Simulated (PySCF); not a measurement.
Spin–spin coupling calculation, with input and output: C2H10AsGa

C2H10AsGa, computed with PBE/ANO-RCC-VDZP indirect spin-spin coupling, non-relativistic, gas phase (PySCF 2.14.0).

The run did not end well. The geometry comes from this level: GFN2-xTB.

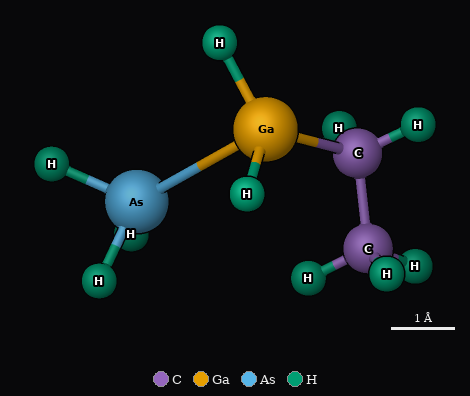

**Figure 1.** The input geometry (ball-and-stick view, seen at a tilt). Sticks mark near contacts.

**What the run reported**

```csv
quantity,value
outcome,not converged
total energy,−4030.887348 hartree
HOMO,−165.73 eV
LUMO,−160.36 eV
dipole moment,206.14 D
hardware,"1 CPU thread, shared host"
wall time,4.8 min
peak memory,0.5 GiB
```

Some settings of this run were drawn to be unusual or wrong. The run did not converge. At least one of its steps failed, so the values that rest on that step are not results. Spin–orbit coupling is left out, which matters for the heavy atoms.

**Input file**
```
{"job": {"kind": "j", "xc": "PBE", "basis": "ANO-RCC-VDZP", "scf": {"conv": 0.01, "guess": "random", "max_cycle": 64}}, "charge": 0, "multiplicity": 1}
C     -1.548886    -0.205188    -0.977598
C     -1.487542    -0.063495     0.549370
Ga     0.021186     1.224701     0.991536
As     2.063131    -0.505749     0.055553
H     -2.318447    -0.911223    -1.291181
H     -1.760754     0.761509    -1.439605
H     -0.582197    -0.554719    -1.367017
H     -1.283731    -1.046300     1.000551
H     -2.473052     0.240803     0.922044
H      0.455466     2.321254    -0.057271
H      0.659489     1.440944     2.418085
H      2.782361    -0.083731    -1.180827
H      3.363405    -0.687909     0.759091
H      2.108892    -1.931370    -0.404898
```

The first line tells a small driver script what to run in PySCF; the rest is the geometry in Å.

Launched with:
```bash
OMP_NUM_THREADS=1 python <driver script> task.json out
```

**Log**
```
start from random orthonormal orbitals
final grid: 102504 points
cycle   1  E = -4110.6612622951  dE = -2.179e+03  |g| = 6.943e+00  |ddm| = 2.826e+02
cycle   2  E = -3660.1651634091  dE =  4.505e+02  |g| = 2.525e+01  |ddm| = 1.107e+02
cycle   3  E = -3741.5122456833  dE = -8.135e+01  |g| = 2.146e+01  |ddm| = 8.456e+01
cycle   4  E = -3831.0836077940  dE = -8.957e+01  |g| = 2.206e+01  |ddm| = 4.015e+01
cycle   5  E = -3792.1086691487  dE =  3.897e+01  |g| = 2.396e+01  |ddm| = 2.018e+01
cycle   6  E = -3777.5386517518  dE =  1.457e+01  |g| = 2.351e+01  |ddm| = 1.831e+01
cycle   7  E = -3781.9178260811  dE = -4.379e+00  |g| = 2.367e+01  |ddm| = 8.374e+00
cycle   8  E = -3770.0791522447  dE =  1.184e+01  |g| = 2.168e+01  |ddm| = 2.485e+01
cycle   9  E = -3797.6732645502  dE = -2.759e+01  |g| = 2.401e+01  |ddm| = 3.410e+01
cycle  10  E = -4026.7102141465  dE = -2.290e+02  |g| = 6.773e+00  |ddm| = 7.699e+01
[... 44 cycles left out ...]
cycle  55  E = -4030.8578199488  dE = -3.749e+02  |g| = 6.536e+00  |ddm| = 9.067e+01
cycle  56  E = -3654.8098722150  dE =  3.760e+02  |g| = 2.369e+01  |ddm| = 9.042e+01
cycle  57  E = -3654.2083764030  dE =  6.015e-01  |g| = 2.369e+01  |ddm| = 1.370e+00
cycle  58  E = -3654.1714914341  dE =  3.688e-02  |g| = 2.369e+01  |ddm| = 4.851e-01
cycle  59  E = -3654.7328055091  dE = -5.613e-01  |g| = 2.369e+01  |ddm| = 7.596e-01
cycle  60  E = -3654.3169825949  dE =  4.158e-01  |g| = 2.367e+01  |ddm| = 5.299e-01
cycle  61  E = -3654.8291231489  dE = -5.121e-01  |g| = 2.368e+01  |ddm| = 6.055e-01
cycle  62  E = -3655.2954449147  dE = -4.663e-01  |g| = 2.370e+01  |ddm| = 1.100e+00
cycle  63  E = -3655.7478244156  dE = -4.524e-01  |g| = 2.369e+01  |ddm| = 1.081e+00
cycle  64  E = -4030.8873482360  dE = -3.751e+02  |g| = 6.527e+00  |ddm| = 9.092e+01
SCF not converged, last energy = -4030.8873482360
```

Hardware: one thread of Intel Xeon at 2.7 GHz. The machine was shared with other jobs.
